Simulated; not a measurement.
# K3W2: one candidate structure, part 3 of 3

Where does K3W2 go from the start given, random cell with space group R-3m (No. 166)?

DFT PBE, scalar-relativistic, plane waves, PAW. Earlier steps stand in the parts before.

## (4) The relaxation (candidate A)

Contents of input.yaml:

```yaml
crystal:
  lattice:
    - [6.1807623782, 3.5684648228, 1.5538492843]
    - [-6.1807623782, 3.5684648228, 1.5538492843]
    - [0.0, -7.1369296457, 1.5538492843]
  atoms:
    - { symbol: K, position: [0.5, 0.5, 0.0] }
    - { symbol: K, position: [0.0, 0.5, 0.5] }
    - { symbol: K, position: [0.5, 0.0, 0.5] }
    - { symbol: W, position: [0.2624779581, 0.2624779581, 0.2624779581] }
    - { symbol: W, position: [0.7375220419, 0.7375220419, 0.7375220419] }
basis:
  ecutwfc: 420
kpoints:
  mp_grid: { grid: [12, 12, 12] }
hamiltonian:
  xc: pbe
scf:
  occupations: { method: gaussian, width: 0.1 }
output:
  forces: true
  stress: true
  eigenvalues: true
  write_density: true
  write_potential: true
  elf: true
  volumetric_format: npy
relax:
  adjacent_minimum: "off"
  f_tol: 0.01
  max_steps: 80
  cell: { stress_tol: 0.05 }
```

Started as:

```sh
> dft run input.yaml --threads 1 --pin off --max-ram 2560MiB --backend cpu --events-out ev --progress --plain --runs-dir out
```

What it wrote:

```text
Warning: RAYON_NUM_THREADS=1 ignored (pool sized by the plan → 1); use --threads N
Engine: dft, x86_64-unknown-linux-gnu
Pseudopotentials: kind: paw
Pseudopotential: K, paw, valence charge 9, recommended cutoff 420 eV (normal), K.paw
Pseudopotential: W, paw, valence charge 14, recommended cutoff 420 eV (normal), W.paw
Functional definition: PBE
  parameter kappa = 0.804
  parameter beta = 0.06672455060314922
  exchange = pbe_x(kappa = kappa, mu = beta*pi^2/3)
  correlation = pbe_c(beta = beta)
Crystal: 5 atoms, lattice volume = 205.629 Å³
Basis set: ecut = 420 eV, 3971 PW (Γ), exchange–correlation on 100×100×100 points (8 copies of the dense FFT grid, shifted against one another)
Bands: 33, of which v1, the nominal top of the filled ones, is band 28 counted from 1 (27 counted from 0)
Symmetry: 12 space group operations
Space group: R-3m (ITA 166), of the structure as read, at distance tolerance 5.9e-5 Å
k-points: 189 of 1728
Non-local potential: K, projectors of the file, l = 0: 3, l = 1: 2, l = 2: 2
Non-local potential: W, projectors of the file, l = 0: 3, l = 1: 2, l = 2: 2, l = 3: 1
PAW form: soft (Blöchl's): semilocal exchange-correlation on the pseudo side does not see the compensation charge
PAW one-centre angular grid: K, 110 points (default); XC on 64 Gauss nodes
PAW one-centre angular grid: W, 590 points (default); XC on 64 Gauss nodes
Initial density: superposition of atomic densities (neutral atoms: chi_scale 0, normalization atom), corrected by the library's trained network
Initial wavefunctions: pseudopotential atomic-orbital guess
Functional: x = pbe(κ = 0.804, μ = 0.2195149727645171), c = pbe(β = 0.06672455060314922)
SCF iter   1: F=—  HF=-25375.310878 eV  |F-HF|=—  |Δ(HF+E_count)|=         —  Δρ=8.46e-3  dr2=3.05e-1  ethr=1.77e-3  ⟨swp⟩=6.8  Hψ=25161  notcnv=0
preconditioner: auto → LDOS  [metal: Δε(μ)=0.006 eV  Ē_g=10.085 eV  σ=0.100 eV  W_gap=0.04  n_scr=42 (ndim 8)  ℏωp=14.9 eV  f_vac=0.079  D(μ)=5.77/eV (n_scr^D=42)  β→1.0]
SCF iter   2: F=—  HF=-25375.266131 eV  |F-HF|=—  |Δ(HF+E_count)|=   4.47e-2  Δρ=2.22e-3  dr2=1.96e-2  ethr=5.55e-4  ⟨swp⟩=2.3  Hψ=10608  notcnv=0  defer=79
SCF iter   3: F=—  HF=-25375.271035 eV  |F-HF|=—  |Δ(HF+E_count)|=   4.90e-3  Δρ=1.98e-3  dr2=1.92e-2  ethr=3.57e-5  ⟨swp⟩=2.0  Hψ=11154  notcnv=0  defer=79
SCF iter   4: F=—  HF=-25375.265887 eV  |F-HF|=—  |Δ(HF+E_count)|=   5.15e-3  Δρ=4.31e-4  dr2=8.74e-4  ethr=3.50e-5  ⟨swp⟩=2.0  Hψ=10835  notcnv=0  defer=79
SCF iter   5: F=—  HF=-25375.265947 eV  |F-HF|=—  |Δ(HF+E_count)|=   5.97e-5  Δρ=8.98e-5  dr2=1.92e-5  ethr=1.59e-6  ⟨swp⟩=2.0  Hψ=9963  notcnv=0  defer=79
SCF iter   6: F=—  HF=-25375.265881 eV  |F-HF|=—  |Δ(HF+E_count)|=   6.55e-5  Δρ=1.97e-5  dr2=1.14e-6  ethr=3.50e-8  ⟨swp⟩=2.2  Hψ=8170  notcnv=0  defer=85
SCF iter   7: F=-25375.265882 eV  HF=-25375.265882 eV  |F-HF|=1.29e-8  |Δ(HF+E_count)|=   1.02e-6  Δρ=5.61e-6  dr2=8.03e-8  ethr=1.82e-10  ⟨swp⟩=12.8  Hψ=44250  notcnv=0
SCF 1 converged in 7 iterations: F = -25375.265882 eV  dr2 = 8.03e-8
relax step   1: F+E_penalty+E_count = -25375.26588212 eV  Δ(F+E_penalty+E_count) = +0.000e0 eV  max|allowed force component| = 2.741e-1 eV/Å  Δτ_max = 0.0000 Å  P = +0.373 GPa  Ω = 205.629 Å³  (7 SCF iters, dr2 threshold 1.00e-7 eV, accepted)
Crystal: 5 atoms, lattice volume = 206.953 Å³
Basis set: ecut = 420 eV, 4025 PW (Γ), exchange–correlation on 100×100×100 points (8 copies of the dense FFT grid, shifted against one another)
Initial density: handed on by an earlier stage of this run
Initial wavefunctions: those handed on with the density
iter 1 solved again at ethr=2.29e-6 eV; its pass at ethr=3.10e-3 eV (dr2=1.26e-3 eV) is discarded
SCF iter   1: F=—  HF=-25375.270435 eV  |F-HF|=—  |Δ(HF+E_count)|=         —  Δρ=6.54e-4  dr2=1.42e-3  ethr=2.29e-6  ⟨swp⟩=2.2  Hψ=30484  notcnv=0
preconditioner: auto → LDOS  [metal: Δε(μ)=0.003 eV  Ē_g=9.947 eV  σ=0.100 eV  W_gap=0.02  n_scr=42 (ndim 8)  ℏωp=14.8 eV  f_vac=0.024  D(μ)=5.13/eV (n_scr^D=42)  β→1.0]
SCF iter   2: F=—  HF=-25375.270163 eV  |F-HF|=—  |Δ(HF+E_count)|=   2.72e-4  Δρ=3.46e-4  dr2=5.18e-4  ethr=2.29e-6  ⟨swp⟩=2.0  Hψ=11297  notcnv=0
SCF iter   3: F=—  HF=-25375.270057 eV  |F-HF|=—  |Δ(HF+E_count)|=   1.06e-4  Δρ=1.07e-4  dr2=6.22e-5  ethr=9.42e-7  ⟨swp⟩=2.0  Hψ=10816  notcnv=0
SCF iter   4: F=—  HF=-25375.269951 eV  |F-HF|=—  |Δ(HF+E_count)|=   1.06e-4  Δρ=2.12e-5  dr2=1.60e-6  ethr=1.13e-7  ⟨swp⟩=2.1  Hψ=10430  notcnv=0
SCF iter   5: F=-25375.269952 eV  HF=-25375.269951 eV  |F-HF|=3.00e-8  |Δ(HF+E_count)|=   1.40e-7  Δρ=5.75e-6  dr2=1.12e-7  ethr=9.09e-10  ⟨swp⟩=10.7  Hψ=44086  notcnv=0
SCF 2 converged in 5 iterations: F = -25375.269952 eV  dr2 = 1.12e-7
relax step   2: F+E_penalty+E_count = -25375.26995150 eV  Δ(F+E_penalty+E_count) = -4.069e-3 eV  max|allowed force component| = 7.899e-2 eV/Å  Δτ_max = 0.0026 Å  P = -0.113 GPa  Ω = 206.953 Å³  energy of the carried Pulay correction = -7.610e-5 eV  (5 SCF iters, dr2 threshold 5.00e-7 eV, accepted)
Crystal: 5 atoms, lattice volume = 206.617 Å³
Basis set: ecut = 420 eV, 3977 PW (Γ), exchange–correlation on 100×100×100 points (8 copies of the dense FFT grid, shifted against one another)
iter 1 solved again at ethr=1.82e-7 eV; its pass at ethr=3.10e-3 eV (dr2=1.00e-4 eV) is discarded
SCF iter   1: F=—  HF=-25375.270799 eV  |F-HF|=—  |Δ(HF+E_count)|=         —  Δρ=2.51e-4  dr2=1.48e-4  ethr=1.82e-7  ⟨swp⟩=2.2  Hψ=28650  notcnv=0
preconditioner: auto → LDOS  [metal: Δε(μ)=0.003 eV  Ē_g=9.959 eV  σ=0.100 eV  W_gap=0.02  n_scr=42 (ndim 8)  ℏωp=14.8 eV  f_vac=0.025  D(μ)=5.02/eV (n_scr^D=42)  β→1.0]
SCF iter   2: F=—  HF=-25375.270766 eV  |F-HF|=—  |Δ(HF+E_count)|=   3.30e-5  Δρ=1.30e-4  dr2=5.60e-5  ethr=1.82e-7  ⟨swp⟩=2.2  Hψ=11515  notcnv=0
SCF iter   3: F=—  HF=-25375.270754 eV  |F-HF|=—  |Δ(HF+E_count)|=   1.15e-5  Δρ=3.51e-5  dr2=7.07e-6  ethr=1.02e-7  ⟨swp⟩=2.0  Hψ=10628  notcnv=0
SCF iter   4: F=-25375.270753 eV  HF=-25375.270753 eV  |F-HF|=3.91e-8  |Δ(HF+E_count)|=   1.78e-6  Δρ=7.48e-6  dr2=1.90e-7  ethr=7.09e-10  ⟨swp⟩=7.5  Hψ=44715  notcnv=0
SCF 3 converged in 4 iterations: F = -25375.270753 eV  dr2 = 1.90e-7
relax step   3: F+E_penalty+E_count = -25375.27075253 eV  Δ(F+E_penalty+E_count) = -8.010e-4 eV  max|allowed force component| = 9.706e-2 eV/Å  Δτ_max = 0.0016 Å  P = -0.018 GPa  Ω = 206.617 Å³  energy of the carried Pulay correction = -5.683e-5 eV  (4 SCF iters, dr2 threshold 3.90e-7 eV, accepted)
Crystal: 5 atoms, lattice volume = 206.261 Å³
iter 1 solved again at ethr=9.58e-6 eV; its pass at ethr=3.10e-3 eV (dr2=5.27e-3 eV) is discarded
SCF iter   1: F=—  HF=-25375.273667 eV  |F-HF|=—  |Δ(HF+E_count)|=         —  Δρ=1.51e-3  dr2=6.26e-3  ethr=9.58e-6  ⟨swp⟩=2.6  Hψ=29064  notcnv=0
preconditioner: auto → LDOS  [metal: Δε(μ)=0.004 eV  Ē_g=9.957 eV  σ=0.100 eV  W_gap=0.02  n_scr=42 (ndim 8)  ℏωp=14.9 eV  f_vac=0.024  D(μ)=5.18/eV (n_scr^D=42)  β→1.0]
SCF iter   2: F=—  HF=-25375.272836 eV  |F-HF|=—  |Δ(HF+E_count)|=   8.31e-4  Δρ=8.58e-4  dr2=3.03e-3  ethr=9.58e-6  ⟨swp⟩=2.2  Hψ=11117  notcnv=0
SCF iter   3: F=—  HF=-25375.272227 eV  |F-HF|=—  |Δ(HF+E_count)|=   6.09e-4  Δρ=2.35e-4  dr2=3.22e-4  ethr=5.51e-6  ⟨swp⟩=2.0  Hψ=10641  notcnv=0
SCF iter   4: F=—  HF=-25375.272063 eV  |F-HF|=—  |Δ(HF+E_count)|=   1.65e-4  Δρ=5.68e-5  dr2=1.54e-5  ethr=5.86e-7  ⟨swp⟩=2.0  Hψ=10017  notcnv=0
SCF iter   5: F=-25375.272062 eV  HF=-25375.272062 eV  |F-HF|=9.47e-8  |Δ(HF+E_count)|=   4.08e-7  Δρ=9.11e-6  dr2=2.20e-7  ethr=9.09e-10  ⟨swp⟩=8.4  Hψ=47122  notcnv=0
SCF 4 converged in 5 iterations: F = -25375.272062 eV  dr2 = 2.20e-7
relax step   4: F+E_penalty+E_count = -25375.27206222 eV  Δ(F+E_penalty+E_count) = -1.310e-3 eV  max|allowed force component| = 4.605e-3 eV/Å  Δτ_max = 0.0121 Å  P = +0.003 GPa  Ω = 206.261 Å³  energy of the carried Pulay correction = -3.641e-5 eV  (5 SCF iters, dr2 threshold 5.00e-7 eV, accepted)
Initial wavefunctions: pseudopotential atomic-orbital guess (no wavefunctions were taken with the density)
iter 1 solved again at ethr=1.92e-7 eV; its pass at ethr=3.10e-3 eV (dr2=1.06e-4 eV) is discarded
SCF iter   1: F=—  HF=-25375.272165 eV  |F-HF|=—  |Δ(HF+E_count)|=         —  Δρ=1.94e-5  dr2=2.51e-7  ethr=1.92e-7  ⟨swp⟩=3.4  Hψ=40777  notcnv=0
preconditioner: auto → LDOS  [metal: Δε(μ)=0.005 eV  Ē_g=9.954 eV  σ=0.100 eV  W_gap=0.03  n_scr=42 (ndim 8)  ℏωp=14.9 eV  f_vac=0.026  D(μ)=5.09/eV (n_scr^D=42)  β→1.0]
SCF iter   2: F=—  HF=-25375.272094 eV  |F-HF|=—  |Δ(HF+E_count)|=   7.12e-5  Δρ=3.65e-6  dr2=4.98e-8  ethr=4.56e-10  ⟨swp⟩=2.0  Hψ=11157  notcnv=0
SCF iter   3: F=—  HF=-25375.272094 eV  |F-HF|=—  |Δ(HF+E_count)|=   1.06e-8  Δρ=2.12e-6  dr2=2.24e-8  ethr=9.06e-11  ⟨swp⟩=2.0  Hψ=11089  notcnv=0
SCF iter   4: F=—  HF=-25375.272094 eV  |F-HF|=—  |Δ(HF+E_count)|=   6.26e-9  Δρ=8.75e-7  dr2=3.80e-9  ethr=4.08e-11  ⟨swp⟩=2.0  Hψ=10792  notcnv=0
SCF iter   5: F=—  HF=-25375.272094 eV  |F-HF|=—  |Δ(HF+E_count)|=   4.77e-9  Δρ=4.10e-7  dr2=1.12e-10  ethr=6.91e-12  ⟨swp⟩=2.0  Hψ=10485  notcnv=0
SCF iter   6: F=-25375.272094 eV  HF=-25375.272094 eV  |F-HF|=3.64e-12  |Δ(HF+E_count)|=   8.47e-9  Δρ=4.67e-8  dr2=9.12e-12  ethr=1.00e-12  ⟨swp⟩=6.8  Hψ=28248  notcnv=0
SCF 5 converged in 6 iterations: F = -25375.272094 eV  dr2 = 9.12e-12
relax step   5: F+E_penalty+E_count = -25375.27209402 eV  Δ(F+E_penalty+E_count) = -3.180e-5 eV  max|allowed force component| = 4.528e-3 eV/Å  Δτ_max = 0.0000 Å  P = +0.003 GPa  Ω = 206.261 Å³  stress off target by 1.02e-2 GPa  SCF on the basis re-selected at this cell (its energy is not comparable with the rows above)  (6 SCF iters)
basis re-selected at this cell: Δ(F+E_penalty+E_count) = -3.180e-5 eV, ΔP = -0.000 GPa vs the last step (what re-selecting the basis moved, of the pressure what is left beyond the Pulay correction that the steps carried, after the strain that the cell walked since its last selection, with what the two solves' SCF thresholds leave and, on support functions, any second-order correction that the steps lacked; it is no measure of the basis error at this ecutwfc). This SCF's stress stands 1.02e-2 GPa from its target on what of the cell is left free (relax.cell.stress_tol is 5.00e-2 GPa) and its largest allowed force component is 4.53e-3 eV/Å (relax.f_tol is 1.00e-2 eV/Å): within both
SCF converged after 6 iterations
Free energy (F): -25375.272094 eV
Harris-Foulkes:  -25375.272094 eV  (|F-HF|=3.64e-12)
Internal energy: -25375.246661 eV  (E = F + TS)
E sigma→0 (E₀):  -25375.259377 eV
Entropy (-TS):   -0.025433 eV (-5.087 meV/atom)
Fermi energy:    5.073455 eV
--- Per-component energies (eV) ---
  E_band       = -942.605483
  E_kinetic    = 1653.620247
  E_local      = -5622.993668  (includes V_loc(G=0)·N_el)
  E_nonlocal   = 49.273002
  E_hartree    = 2138.060353
  E_xc         = -929.880777
  E_vxc        = -959.785547  (∫ρ·V_xc dr)
  E_paw        = -19472.644908  (= ΣΔE_a)
  E_vpaw       = -338.839898  (= ΣTr[D̂ρ^β])
  E_aug_tail   = -0.000135  (compensation charges beyond the density's cutoff)
  E_ewald      = -3190.680774
  E_smearing   = -0.025433  (= −TS)
  E_closure    = -0.000000  (closes the sum)
  Σ components = -25375.272094   (vs F -25375.272094, Δ=0.00e0)
--- Forces (eV/Å), atoms counted from 1 ---
  atom   1  K      0.00000000     0.00000000     0.00000000
  atom   2  K     -0.00000000     0.00000000    -0.00000000
  atom   3  K      0.00000000     0.00000000     0.00000000
  atom   4  W      0.00000000     0.00000000    -0.00452761
  atom   5  W     -0.00000000    -0.00000000     0.00452761
  max |Σ_I F_I| component: 2.31e-18 eV/Å
--- Stress (GPa, compression-positive) ---
       -0.001184      -0.000000       0.000000
        0.000000      -0.001184      -0.000000
        0.000000      -0.000000       0.010192
  P = ⅓ Tr σ = 0.0026 GPa (0.026 kbar)
--- Band table (eV; the first three rows and the last of 189) ---
  k-point 0: bands = ["-68.5339", "-68.1486", "-34.2894", "-32.8578", "-32.8578", "-32.4233", "-32.4233", "-30.9574", "-26.1319", "-26.1073", "-26.1073", "-9.8726", "-9.7137", "-9.7137", "-9.5847", "-9.5838", "-9.5838", "-9.5309", "-9.5309", "-9.4522", "0.0912", "2.0646", "2.1927", "2.1927", "3.9861", "3.9861", "5.5473", "6.1182", "6.1182", "6.7572", "6.7572", "6.7822", "7.5124"]
  k-point 1: bands = ["-68.5284", "-68.1544", "-34.2439", "-32.8513", "-32.8513", "-32.4303", "-32.4303", "-31.0194", "-26.1314", "-26.1076", "-26.1073", "-9.8685", "-9.7145", "-9.7127", "-9.5884", "-9.5860", "-9.5853", "-9.5325", "-9.5313", "-9.4542", "0.2426", "2.1414", "2.2608", "2.2619", "4.0217", "4.0263", "5.5223", "6.0729", "6.1357", "6.5341", "6.6864", "6.6921", "7.4604"]
  k-point 2: bands = ["-68.5123", "-68.1713", "-34.1103", "-32.8326", "-32.8326", "-32.4506", "-32.4506", "-31.1981", "-26.1299", "-26.1083", "-26.1072", "-9.8566", "-9.7167", "-9.7099", "-9.5987", "-9.5918", "-9.5903", "-9.5364", "-9.5319", "-9.4599", "0.6754", "2.3809", "2.4616", "2.4663", "4.1266", "4.1438", "5.4411", "5.9006", "5.9387", "6.3219", "6.4933", "6.5114", "7.4260"]
  k-point 188: bands = ["-68.4134", "-68.2735", "-33.1862", "-32.7109", "-32.7109", "-32.5786", "-32.5786", "-32.3025", "-26.1210", "-26.1210", "-26.1002", "-9.8208", "-9.8208", "-9.6827", "-9.6184", "-9.6184", "-9.5945", "-9.5491", "-9.4803", "-9.4803", "3.3918", "3.5924", "3.8844", "3.8844", "4.5629", "4.5629", "5.1657", "5.1657", "5.2764", "5.2764", "5.8338", "6.1798", "6.7766"]
--- Relaxed structure (4 steps of the walk, 4 accepted, 1 SCFs on fresh bases) ---
  F+E_penalty+E_count = -25375.27209402 eV   max|allowed force component| = 4.528e-3 eV/Å   (the final SCF, on the basis selected at the relaxed cell)
  cell:  # Å, volume = 206.2614 Å³
    - [6.180814268157904, 3.5684947815153274, 1.558604422992011]
    - [-6.180814268157904, 3.5684947815153274, 1.558604422992011]
    - [-5.19291032019043e-19, -7.136989563080808, 1.5586044228771838]
  atoms:
    - { symbol: K, position: [0.5, 0.5, 5.551115123125783e-17] }
    - { symbol: K, position: [5.551115123125783e-17, 0.5, 0.5000000000000001] }
    - { symbol: K, position: [0.5, 5.551115123125783e-17, 0.5000000000000001] }
    - { symbol: W, position: [0.2589793165462323, 0.2589793165462323, 0.25897931654623235] }
    - { symbol: W, position: [0.7410206834537676, 0.7410206834537676, 0.7410206834537677] }
```

It took 3 min on 1 thread of Intel Xeon 6975P-C (Granite Rapids), shared host; peak memory 1.1 GiB.

The steps of the relaxation:

| step | E - E(step 1) (eV/cell) | largest force component (eV/Å) | pressure (GPa) | volume (Å³) |
| --- | --- | --- | --- | --- |
| 1 | 0.0000 | 0.2741 | 0.37 | 205.63 |
| 2 | -0.0041 | 0.0790 | -0.11 | 206.95 |
| 3 | -0.0049 | 0.0971 | -0.02 | 206.62 |
| 4 | -0.0062 | 0.0046 | 0.00 | 206.26 |
| 5 | -0.0062 | 0.0045 | 0.00 | 206.26 |

Step 1 is the start. Step 5 repeats the geometry before it on a plane-wave basis chosen anew for that cell, so its energy need not be comparable with the rows above.

Lengths and angles in the start's conventional setting:

|  | before | after | change |
| --- | --- | --- | --- |
| a (Å) | 12.362 | 12.362 | 0.0 % |
| b (Å) | 12.362 | 12.362 | 0.0 % |
| c (Å) | 4.662 | 4.676 | +0.3 % |
| volume (Å³/atom) | 41.13 | 41.25 | +0.3 % |
| shortest distance (Å) | 2.214 | 2.254 | +1.8 % |
| space group (0.01 Å) | R-3m | R-3m | same |

Forces and stress were held to the start's 12 operations: a distortion of lower symmetry was not tested.

The maps below are laid out on this run's own conventional cell (a, b, c = 12.362, 12.362, 4.676 Å).

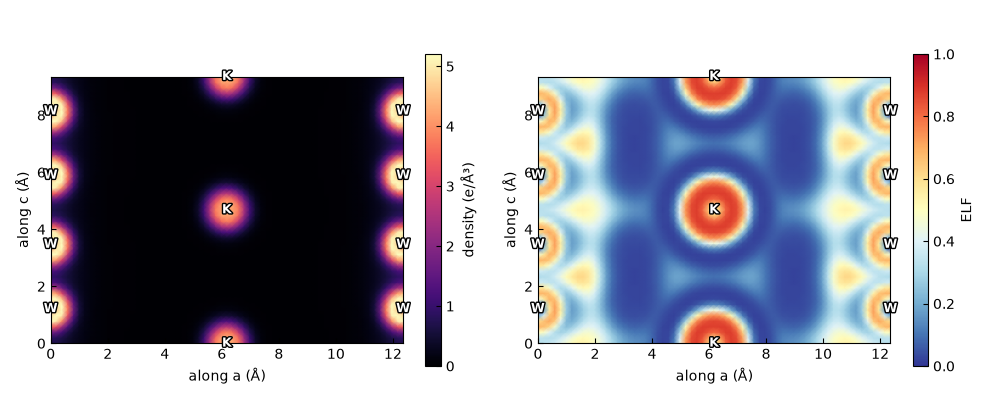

Density (left) and ELF (right) in a lattice plane of the grid's cell (edges 12.36 and 4.68 Å, at 0.000 of the third edge), which holds K and W. Only atoms in the plane are labelled. Both are smooth fields of the valence electrons: close to the nuclei they are not physical.

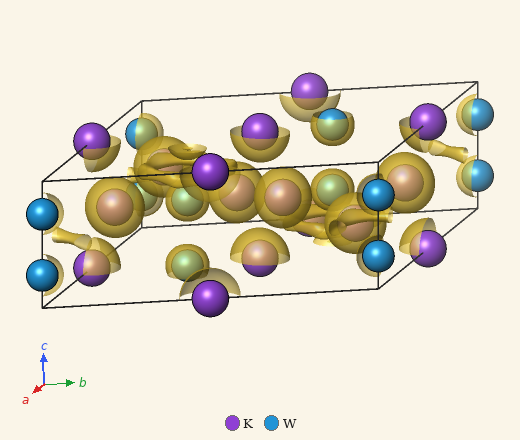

Surface of ELF = 0.56, drawn in one cell.

Maxima of ELF outside the ion cores: 0.62 between the atoms, 1.9 Å from W.

## (5) Ranking

This closing draws on all 3 parts.

Formation energies count from the elements, computed with the same settings in runs not shown here.

Rows marked E are candidates relaxed earlier by the same steps.

| candidate | start | space group at the end | atoms | volume (Å³/atom) | energy above the lowest (meV/atom) | gap on the mesh (eV) | formation energy (eV/atom) |
| --- | --- | --- | --- | --- | --- | --- | --- |
| A | random cell with space group R-3m (No. 166) | R-3m | 5 | 41.25 | 0.0 | 0.00 | +1.548 |
| E1 | random cell with space group P6mm (No. 183) | P6/mmm | 5 | 29.68 | 1134.5 | 0.00 | +2.683 |

What this shows: The lowest is A, in R-3m; E1 follows 1135 meV/atom higher. Other structures, not tried here, may lie lower. The lowest formation energy here, +1.55 eV/atom, is positive, so the elements lie lower than the structures tried; another structure of the compound can lie lower. The runs treat W without spin-orbit coupling.
